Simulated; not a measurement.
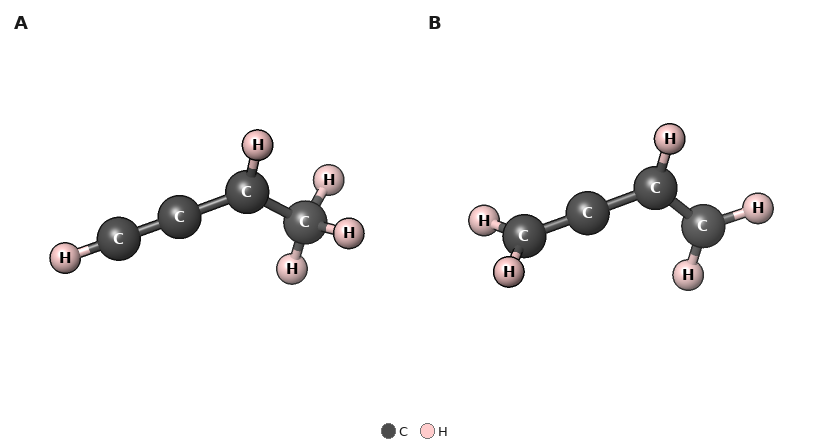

2 stationary structures of one formula. State: charge +1, singlet. Geometries: PBE0-D4/def2-TZVP. Electronic energies: RHF-CCSD(T) (frozen core)/def2-TZVPP, without zero-point energy. No frequency run is at hand to confirm each as a minimum. Each is one conformer, not always the lowest.

Question: Which structure is the most stable?

Answer: B is lowest; A lies 0.448 eV above it.

Give E(B) − E(A) in eV at these levels too: B3LYP-D4/def2-TZVPP; ωB97M-V/def2-TZVPP; PBE0-D4/def2-TZVPP; r2SCAN-D4/def2-TZVPP; RHF-CCSD(T) (frozen core)/def2-TZVPP; PBE-D4/def2-TZVPP; PBE0-D4/def2-TZVP.

| level | E(B) − E(A) (eV) |
| --- | --- |
| B3LYP-D4/def2-TZVPP | −0.483 |
| ωB97M-V/def2-TZVPP | −0.501 |
| PBE0-D4/def2-TZVPP | −0.486 |
| r2SCAN-D4/def2-TZVPP | −0.448 |
| RHF-CCSD(T) (frozen core)/def2-TZVPP | −0.448 |
| PBE-D4/def2-TZVPP | −0.441 |
| PBE0-D4/def2-TZVP | −0.485 |

Run times: 14 timed runs behind this (inputs of 9 atoms) needed 1.5 to 67 s of wall time each (median 2.8 s), on 2 threads of Arm Neoverse V2. The hosts were shared, so the times are rough. The program was a development build.
